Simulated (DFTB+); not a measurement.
## Run report: ZnH₂S₂, geometry relaxation (part 1 of 3)

System: ZnH₂S₂.
Method: DFTB2, R-SCC (DFTB+ 25.1).

The geometry: force field.

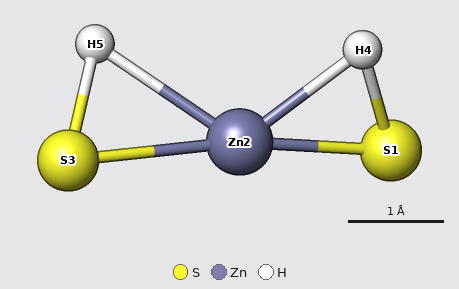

*The starting structure (ball-and-stick view, seen at a tilt; atoms are numbered from 1 in the order of the input). Sticks mark near contacts.*

Bond lengths as drawn: H–S 1.35 to 1.41 Å, H–Zn 1.63 to 1.84 Å and S–Zn 1.70 to 1.91 Å.

The input (dftb_in.hsd):
```
Geometry = GenFormat {
  <<< "start.gen"
}
Driver = GeometryOptimisation {
  Optimiser = Rational {}
  MaxSteps = 200
  Convergence {
    GradElem = 0.001
  }
  AppendGeometries = Yes
}
Hamiltonian = DFTB {
  SCC = Yes
  SlaterKosterFiles = Type2FileNames {
    Prefix = "slakos/"
    Separator = ""
    Suffix = ".spl"
    LowerCaseTypeName = Yes
  }
  MaxAngularMomentum {
    S = "d"
    Zn = "d"
    H = "s"
  }
  SCCTolerance = 1e-08
}
Analysis {
  PrintForces = Yes
}
Options {
  WriteResultsTag = Yes
}
ParserOptions {
  ParserVersion = 14
}
```

File start.gen:
```
5 C
S Zn H
   1  1     -0.538200      0.406900     -1.716800
   2  2      0.066500      0.315300     -0.127600
   3  1      0.900300      0.468400      1.581600
   4  3     -1.190800     -0.411700     -0.862600
   5  3      0.812100     -0.852500      1.084100
```

Machine: 1 thread of Intel Xeon (Granite Rapids), 160 GiB of memory available, shared host.

Run as:
```bash
dftb+ > output.log
```

The program's output:
```
|  DFTB+ development version (commit: a23bfb2)

Reading input file 'dftb_in.hsd'
Parser version: 14

--------------------------------------------------------------------------------
Reading SK-files:
./slakos/ss.spl
./slakos/szn.spl
./slakos/sh.spl
./slakos/znzn.spl
./slakos/znh.spl
./slakos/hh.spl
Done.

Processed input in HSD format written to 'dftb_pin.hsd'

Starting initialization...
--------------------------------------------------------------------------------
OpenMP threads:              1
Chosen random seed:          486204348
Current stacksize:           unlimited
Mode:                        Geometry optimisation relaxation
Self consistent charges:     Yes
SCC-tolerance:                 0.100000E-07
Max. scc iterations:                    100
Shell resolved Hubbard:      No
Spin polarisation:           No
Nr. of up electrons:            13.000000
Nr. of down electrons:          13.000000
Periodic boundaries:         No
Electronic solver:           Relatively robust
Mixer:                       Broyden mixer
Mixing parameter:                  0.200000
Nr. of chrg. vec. in memory:            100
Max. SCC-cycles:                        100
Max. nr. of geometry steps:             200
Electronic temperature:              0.100000E-07 H      0.272114E-06 eV
Initial charges:             Set automatically (system chrg:   0.000E+00)
Included shells:             S:  s, p, d
                            Zn:  s, p, d
                             H:  s
Extra options:
                             Mulliken analysis
                             Force calculation
Force type                   original

--------------------------------------------------------------------------------

***  Geometry step: 0

 iSCC Total electronic   Diff electronic      SCC error
    1   -0.99346658E+01    0.00000000E+00    0.11655667E+01
    2   -0.99559326E+01   -0.99346658E+01    0.78171440E+00
    3   -0.99704930E+01   -0.21266846E-01    0.50403618E-01
    4   -0.99706300E+01   -0.14560350E-01    0.45937462E-01
    5   -0.99706650E+01   -0.13699140E-03    0.21819811E-02
    6   -0.99706651E+01   -0.35015335E-04    0.11343373E-02
    7   -0.99706652E+01   -0.15569209E-06    0.36004503E-03
    8   -0.99706652E+01   -0.26175828E-07    0.23606062E-04
    9   -0.99706652E+01   -0.34392276E-08    0.17317880E-08

Total Energy:                       -9.7823532997 H         -266.1914 eV
Extrapolated to 0K:                 -9.7823532997 H         -266.1914 eV
Total Mermin free energy:           -9.7823532997 H         -266.1914 eV
Force related energy:               -9.7823532997 H         -266.1914 eV

total energy  -9.7823533E+00 H       energy change -9.7823533E+00 H
gradient norm  3.9672407E-01 H/a0    max. gradient  2.9697094E-01 H/a0
step length    0.0000000E+00 a0      max. step      0.0000000E+00 a0

--------------------------------------------------------------------------------

***  Geometry step: 1

 iSCC Total electronic   Diff electronic      SCC error
    1   -0.99453415E+01    0.00000000E+00    0.10259094E+00
    2   -0.99455165E+01    0.25323629E-01    0.66424516E-01
    3   -0.99456114E+01   -0.17492558E-03    0.55602342E-02
    4   -0.99456133E+01   -0.94933840E-04    0.10297251E-02
    5   -0.99456134E+01   -0.18928208E-05    0.34222822E-03
    6   -0.99456134E+01   -0.75954032E-07    0.27764025E-04
    7   -0.99456134E+01   -0.13585625E-07    0.57937300E-05
    8   -0.99456134E+01   -0.81715967E-10    0.15717401E-08

Total Energy:                       -9.8604714759 H         -268.3171 eV
Extrapolated to 0K:                 -9.8604714759 H         -268.3171 eV
Total Mermin free energy:           -9.8604714759 H         -268.3171 eV
Force related energy:               -9.8604714759 H         -268.3171 eV

total energy  -9.8604715E+00 H       energy change -7.8118176E-02 H
gradient norm  1.7091016E-01 H/a0    max. gradient  1.1351454E-01 H/a0
step length    3.4853215E-01 a0      max. step      2.6089650E-01 a0

--------------------------------------------------------------------------------

***  Geometry step: 2

 iSCC Total electronic   Diff electronic      SCC error
    1   -0.99374041E+01    0.00000000E+00    0.62702137E-01
    2   -0.99374589E+01    0.82092936E-02    0.40293792E-01
    3   -0.99374883E+01   -0.54829917E-04    0.32098263E-02
    4   -0.99374891E+01   -0.29425926E-04    0.61756455E-03
    5   -0.99374891E+01   -0.73498964E-06    0.17191144E-03
    6   -0.99374891E+01   -0.23185679E-07    0.16670591E-05
    7   -0.99374891E+01   -0.35222829E-08    0.76986929E-06
    8   -0.99374891E+01   -0.30908609E-12    0.87235108E-10

Total Energy:                       -9.8914011847 H         -269.1587 eV
Extrapolated to 0K:                 -9.8914011847 H         -269.1587 eV
Total Mermin free energy:           -9.8914011847 H         -269.1587 eV
Force related energy:               -9.8914011847 H         -269.1587 eV

total energy  -9.8914012E+00 H       energy change -3.0929709E-02 H
gradient norm  1.0005941E-01 H/a0    max. gradient  4.6478297E-02 H/a0
step length    2.4932357E-01 a0      max. step      1.5601937E-01 a0

--------------------------------------------------------------------------------

***  Geometry step: 3

 iSCC Total electronic   Diff electronic      SCC error
    1   -0.99387534E+01    0.00000000E+00    0.63676171E-01
    2   -0.99387959E+01   -0.12643053E-02    0.41374384E-01
    3   -0.99388213E+01   -0.42533414E-04    0.34050326E-02
    4   -0.99388222E+01   -0.25320157E-04    0.65815943E-03
    5   -0.99388223E+01   -0.96996544E-06    0.16085847E-03
    6   -0.99388223E+01   -0.23707948E-07    0.57050729E-06
    7   -0.99388223E+01   -0.29911416E-08    0.90006541E-07
    8   -0.99388223E+01   -0.12434498E-13    0.99296571E-10

Total Energy:                       -9.9123665279 H         -269.7292 eV
Extrapolated to 0K:                 -9.9123665279 H         -269.7292 eV
Total Mermin free energy:           -9.9123665279 H         -269.7292 eV
Force related energy:               -9.9123665279 H         -269.7292 eV

total energy  -9.9123665E+00 H       energy change -2.0965343E-02 H
gradient norm  7.0534951E-02 H/a0    max. gradient  3.6638489E-02 H/a0
step length    3.0186935E-01 a0      max. step      1.5698807E-01 a0

--------------------------------------------------------------------------------

***  Geometry step: 4

 iSCC Total electronic   Diff electronic      SCC error
    1   -0.99472008E+01    0.00000000E+00    0.56095880E-01
    2   -0.99472330E+01   -0.83785335E-02    0.36581509E-01
    3   -0.99472545E+01   -0.32184637E-04    0.32932238E-02
    4   -0.99472553E+01   -0.21493197E-04    0.60768873E-03
    5   -0.99472553E+01   -0.82138574E-06    0.12909796E-03
    6   -0.99472553E+01   -0.19533529E-07    0.18765891E-05
    7   -0.99472553E+01   -0.19272530E-08    0.49263764E-06
    8   -0.99472553E+01   -0.28776981E-12    0.65272232E-10

Total Energy:                       -9.9244313045 H         -270.0575 eV
Extrapolated to 0K:                 -9.9244313045 H         -270.0575 eV
Total Mermin free energy:           -9.9244313045 H         -270.0575 eV
Force related energy:               -9.9244313045 H         -270.0575 eV

total energy  -9.9244313E+00 H       energy change -1.2064777E-02 H
gradient norm  6.0420755E-02 H/a0    max. gradient  3.3292882E-02 H/a0
step length    2.9598361E-01 a0      max. step      1.2363680E-01 a0

--------------------------------------------------------------------------------

***  Geometry step: 5

 iSCC Total electronic   Diff electronic      SCC error
    1   -0.99575757E+01    0.00000000E+00    0.46216951E-01
    2   -0.99576006E+01   -0.10320343E-01    0.29653717E-01
    3   -0.99576168E+01   -0.24915421E-04    0.29561346E-02
    4   -0.99576174E+01   -0.16189128E-04    0.53222010E-03
    5   -0.99576174E+01   -0.59844041E-06    0.95050025E-04
    6   -0.99576174E+01   -0.16425675E-07    0.11024520E-05
    7   -0.99576174E+01   -0.12426717E-08    0.36951947E-06
    8   -0.99576174E+01   -0.11013412E-12    0.30098590E-10

Total Energy:                       -9.9315722623 H         -270.2518 eV
Extrapolated to 0K:                 -9.9315722623 H         -270.2518 eV
Total Mermin free energy:           -9.9315722623 H         -270.2518 eV
Force related energy:               -9.9315722623 H         -270.2518 eV

total energy  -9.9315723E+00 H       energy change -7.1409578E-03 H
gradient norm  6.0354881E-02 H/a0    max. gradient  2.7183604E-02 H/a0
step length    2.5879899E-01 a0      max. step      1.2271285E-01 a0

--------------------------------------------------------------------------------

***  Geometry step: 6

 iSCC Total electronic   Diff electronic      SCC error
    1   -0.99674901E+01    0.00000000E+00    0.39759874E-01
    2   -0.99675125E+01   -0.98727323E-02    0.24785574E-01
    3   -0.99675254E+01   -0.22384477E-04    0.26308357E-02
    4   -0.99675258E+01   -0.12926488E-04    0.50115290E-03
    5   -0.99675258E+01   -0.39768580E-06    0.77119610E-04
    6   -0.99675258E+01   -0.16391434E-07    0.57064315E-05
    7   -0.99675258E+01   -0.10318360E-08    0.36566206E-06
    8   -0.99675258E+01   -0.26503244E-11    0.17180923E-10

Total Energy:                       -9.9386738505 H         -270.4451 eV
Extrapolated to 0K:                 -9.9386738505 H         -270.4451 eV
Total Mermin free energy:           -9.9386738505 H         -270.4451 eV
Force related energy:               -9.9386738505 H         -270.4451 eV

total energy  -9.9386739E+00 H       energy change -7.1015882E-03 H
gradient norm  6.4123058E-02 H/a0    max. gradient  2.7305648E-02 H/a0
step length    2.5895441E-01 a0      max. step      1.4279222E-01 a0

--------------------------------------------------------------------------------

***  Geometry step: 7

 iSCC Total electronic   Diff electronic      SCC error
    1   -0.99772456E+01    0.00000000E+00    0.35394230E-01
    2   -0.99772677E+01   -0.97197752E-02    0.21560860E-01
    3   -0.99772794E+01   -0.22107392E-04    0.20125729E-02
    4   -0.99772797E+01   -0.11698160E-04    0.46433023E-03
    5   -0.99772797E+01   -0.24307067E-06    0.72667698E-04
    6   -0.99772797E+01   -0.16225341E-07    0.85205854E-05
    7   -0.99772797E+01   -0.10469954E-08    0.32609456E-06
    8   -0.99772797E+01   -0.56790128E-11    0.15311308E-10

Total Energy:                       -9.9508575269 H         -270.7766 eV
Extrapolated to 0K:                 -9.9508575269 H         -270.7766 eV
Total Mermin free energy:           -9.9508575269 H         -270.7766 eV
Force related energy:               -9.9508575269 H         -270.7766 eV

total energy  -9.9508575E+00 H       energy change -1.2183676E-02 H
gradient norm  5.6446981E-02 H/a0    max. gradient  2.4981838E-02 H/a0
step length    4.0076036E-01 a0      max. step      2.2785068E-01 a0

--------------------------------------------------------------------------------

***  Geometry step: 8

 iSCC Total electronic   Diff electronic      SCC error
    1   -0.99787138E+01    0.00000000E+00    0.48327833E-02
    2   -0.99787151E+01   -0.14340841E-02    0.25388389E-02
    3   -0.99787156E+01   -0.13818375E-05    0.54582857E-03
    4   -0.99787157E+01   -0.48351287E-06    0.34566597E-04
    5   -0.99787157E+01   -0.27481766E-07    0.50288079E-05
    6   -0.99787157E+01   -0.30956571E-10    0.63835529E-07
    7   -0.99787157E+01   -0.65725203E-12    0.17510615E-09

Total Energy:                       -9.9620462098 H         -271.0811 eV
Extrapolated to 0K:                 -9.9620462098 H         -271.0811 eV
Total Mermin free energy:           -9.9620462098 H         -271.0811 eV
Force related energy:               -9.9620462098 H         -271.0811 eV

total energy  -9.9620462E+00 H       energy change -1.1188683E-02 H
gradient norm  3.4792377E-02 H/a0    max. gradient  2.3762226E-02 H/a0
step length    4.3911321E-01 a0      max. step      2.2549192E-01 a0

--------------------------------------------------------------------------------

***  Geometry step: 9

 iSCC Total electronic   Diff electronic      SCC error
    1   -0.99797302E+01    0.00000000E+00    0.16796307E-01
    2   -0.99797347E+01   -0.10145702E-02    0.10330765E-01
    3   -0.99797375E+01   -0.45093529E-05    0.39466668E-03
    4   -0.99797375E+01   -0.27144074E-05    0.59453078E-04
    5   -0.99797375E+01   -0.79364142E-08    0.12670947E-04
    6   -0.99797375E+01   -0.16492940E-09    0.20741726E-05
    7   -0.99797375E+01   -0.12601475E-10    0.26429113E-07
    8   -0.99797375E+01   -0.44053650E-12    0.25419666E-11

Total Energy:                       -9.9649764833 H         -271.1608 eV
Extrapolated to 0K:                 -9.9649764833 H         -271.1608 eV
Total Mermin free energy:           -9.9649764833 H         -271.1608 eV
Force related energy:               -9.9649764833 H         -271.1608 eV

total energy  -9.9649765E+00 H       energy change -2.9302734E-03 H
gradient norm  3.1541918E-02 H/a0    max. gradient  1.4793301E-02 H/a0
step length    2.0079354E-01 a0      max. step      8.5360533E-02 a0

--------------------------------------------------------------------------------

***  Geometry step: 10

 iSCC Total electronic   Diff electronic      SCC error
    1   -0.99843082E+01    0.00000000E+00    0.98167196E-02
    2   -0.99843108E+01   -0.45707491E-02    0.59373184E-02
    3   -0.99843124E+01   -0.25950214E-05    0.33157447E-03
    4   -0.99843124E+01   -0.15795849E-05    0.71171624E-04
    5   -0.99843124E+01   -0.79596685E-08    0.27991220E-04
    6   -0.99843124E+01   -0.31393554E-09    0.23081969E-05
    7   -0.99843124E+01   -0.10150281E-09    0.58328755E-08

Total Energy:                       -9.9660291044 H         -271.1894 eV
Extrapolated to 0K:                 -9.9660291044 H         -271.1894 eV
Total Mermin free energy:           -9.9660291044 H         -271.1894 eV
Force related energy:               -9.9660291044 H         -271.1894 eV

total energy  -9.9660291E+00 H       energy change -1.0526211E-03 H
gradient norm  2.2492647E-02 H/a0    max. gradient  1.0239013E-02 H/a0
step length    7.3563152E-02 a0      max. step      5.0618598E-02 a0

--------------------------------------------------------------------------------

***  Geometry step: 11

 iSCC Total electronic   Diff electronic      SCC error
    1   -0.99902428E+01    0.00000000E+00    0.10252119E-01
    2   -0.99902460E+01   -0.59303794E-02    0.63014744E-02
    3   -0.99902482E+01   -0.32173338E-05    0.55206869E-03
    4   -0.99902482E+01   -0.21910127E-05    0.10202333E-03
    5   -0.99902482E+01   -0.27016387E-07    0.35139071E-04
    6   -0.99902482E+01   -0.86321705E-09    0.22050214E-05
    7   -0.99902482E+01   -0.15067414E-09    0.44557007E-08
```

Run time: the DFTB+ run behind this (5 atoms in its input) took 0.16 s of wall time on one thread of Intel Xeon 6975P-C (Granite Rapids). The machine was shared with other jobs, which can slow a run.
